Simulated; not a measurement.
**Atomic calculation for Cf**

The neutral californium atom in the configuration [Rn] 5f10 7s2 (high spin). It sits in a hard spherical wall of radius 15 bohr. Computed at this level: scalar-relativistic Kohn-Sham, PBE, spin-polarised, spherical densities, finite nucleus (the in-house radial solver).

### Results in brief

```tsv
quantity	value
outcome	converged
total energy	−32913.0336 hartree
kinetic energy	39784.3036 hartree
electron–nucleus energy	−84312.1065 hartree
Hartree energy	12144.7239 hartree
exchange–correlation energy	−529.954570 hartree
radius at density 0.001 e/bohr³	5.08 bohr
pressure on the wall	0.000123 GPa
SCF iterations	16
hardware	1 CPU thread, shared host
```

### Input
```
Z 98
configuration [Rn] 5f10 7s2 6d0 7p0 6f0
relativity scalar-relativistic
functional pbe,pbe
spin polarised
nucleus finite rms 5.8435 fm
wall 15 bohr
c 137.035999084
```

Energies in input and log are in hartree, lengths in bohr (the nuclear radius in fm).

### The program's output
```
1s      1   1.0000       -4979.01686624
2s      1   1.0000        -954.28353204
2p      1   3.0000        -774.22246556
3s      1   1.0000        -245.74718410
3p      1   3.0000        -196.48041329
3d      1   5.0000        -157.74585617
4s      1   1.0000         -64.84088956
4p      1   3.0000         -48.78371341
4d      1   5.0000         -34.03670277
4f      1   7.0000         -18.93635883
5s      1   1.0000         -14.77101341
5p      1   3.0000          -9.66746367
5d      1   5.0000          -4.68431105
5f      1   7.0000          -0.18590121
6s      1   1.0000          -2.09504321
6p      1   3.0000          -0.91215972
7s      1   1.0000          -0.14893538
6d      1   0.0000          -0.03354246
7p      1   0.0000          -0.03201389
6f      1   0.0000           0.07700321
1s      2   1.0000       -4979.01688181
2s      2   1.0000        -954.28295553
2p      2   3.0000        -774.22186965
3s      2   1.0000        -245.72853650
3p      2   3.0000        -196.46062433
3d      2   5.0000        -157.73028421
4s      2   1.0000         -64.82907759
4p      2   3.0000         -48.77401132
4d      2   5.0000         -34.02582527
4f      2   7.0000         -18.91869666
5s      2   1.0000         -14.71426108
5p      2   3.0000          -9.59436068
5d      2   5.0000          -4.59819162
5f      2   3.0000          -0.10425770
6s      2   1.0000          -2.01734684
6p      2   3.0000          -0.85766887
7s      2   1.0000          -0.14196296
6d      2   0.0000          -0.02240968
7p      2   0.0000          -0.03057958
6f      2   0.0000           0.07590860
Etot -32913.033620235736
Ekin 39784.30359830161
Encl -84312.10652994139
Eh 12144.723881380649
Exc -529.9545699766024
err 5.482170667510046e-09
it 16
```

### Slater integrals of the outer shells (hartree)

```
 integral   value
F0(7s,7s)  0.2314
F0(7s,5f)  0.2962
G3(7s,5f)  0.0152
F0(7s,6p)  0.2886
G1(7s,6p)  0.0266
F0(7s,6d)  0.2364
G2(7s,6d)  0.1024
F0(5f,5f)  0.7763
```

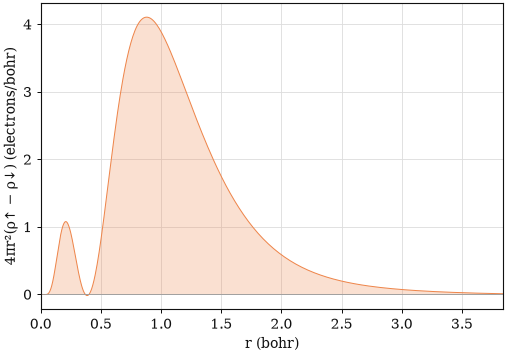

**Figure 1.** The radial spin density. The curve integrates to 4 unpaired electrons, held by 5f (+4). Its largest value, 4.10 electrons/bohr, lies near r = 0.88 bohr. Regions of the opposite sign hold 0.023 electrons in all, from the polarisation of filled shells.

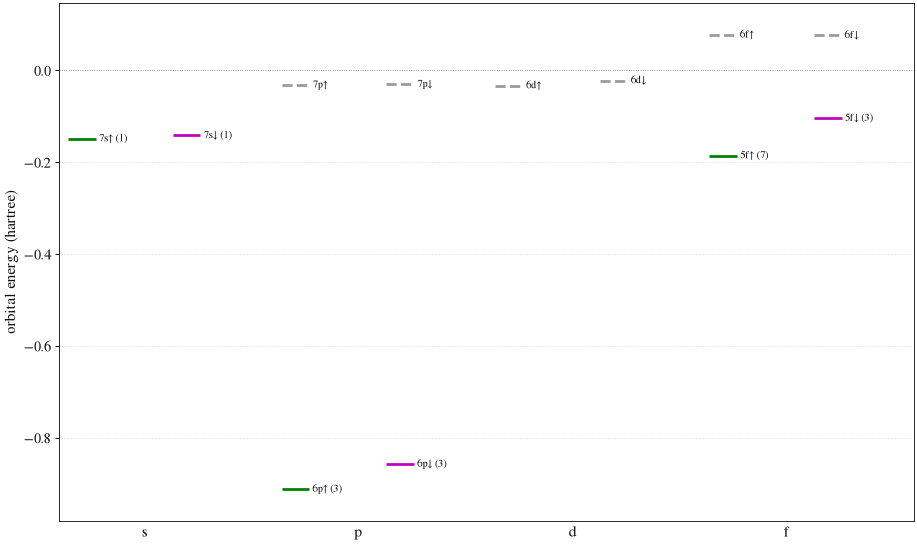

**Figure 2.** The outer levels are drawn (occupations in brackets, up spins at the left of each column and down spins at the right, empty levels dashed). The highest occupied level is 5f down at −0.104 hartree. The highest 4 occupied levels, from the top down, are 5f down (−0.104 hartree), 7s down (−0.142 hartree), 7s up (−0.149 hartree), 5f up (−0.186 hartree). The lowest empty level drawn is 6d up at −0.0335 hartree. The largest exchange splitting (down less up) among the shells drawn in both spins is that of 5f, 0.0816 hartree.

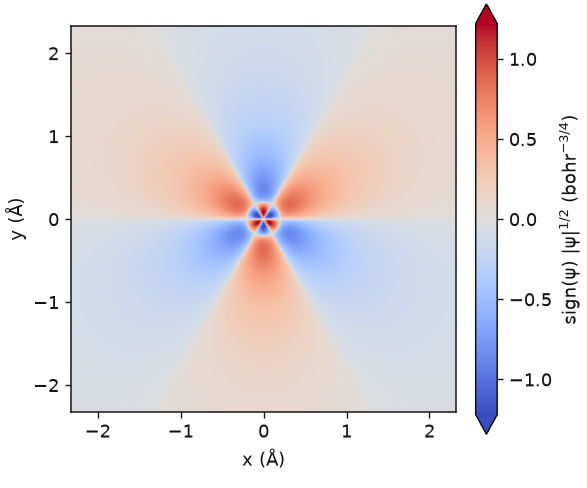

**Figure 3.** One occupied orbital of down spin is shown. In the xy plane through the nucleus, the colour gives the signed square root of ψ. (1 bohr = 0.529 Å.) The radial function comes from the spherical calculation and is multiplied by a real spherical harmonic; the overall sign is chosen so that the largest lobe of P(r) is positive; at the scalar-relativistic level it is the large component. It is 5f(y(3x²−y²)) of down spin. It has three nodal planes that hold the z axis and 1 radial node, at r = 0.384 bohr. The outermost maximum of P² lies at 0.871 bohr, ⟨r⟩ = 1.23 bohr, 90 % of the charge lies within 2.03 bohr, and the eigenvalue is −2.84 eV, with 3 electrons in the shell for this spin.

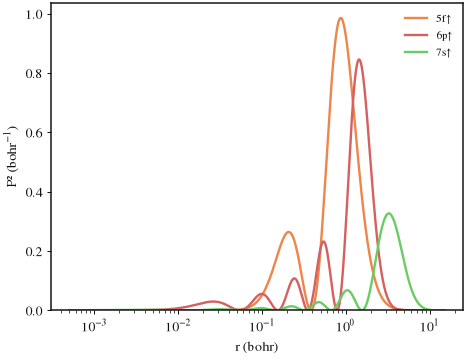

**Figure 4.** The radial probability densities P² of 7s up, 5f up and 6p up. 5f up: outer maximum at 0.871 bohr, ⟨r⟩ = 1.19 bohr, 1 node, eigenvalue −5.06 eV; 6p up: outer maximum at 1.44 bohr, ⟨r⟩ = 1.65 bohr, 4 nodes, eigenvalue −24.8 eV; 7s up: outer maximum at 3.26 bohr, ⟨r⟩ = 3.91 bohr, 6 nodes, eigenvalue −4.05 eV.

The run behind this took 0.39 s (wall time) on one thread (processor not recorded).
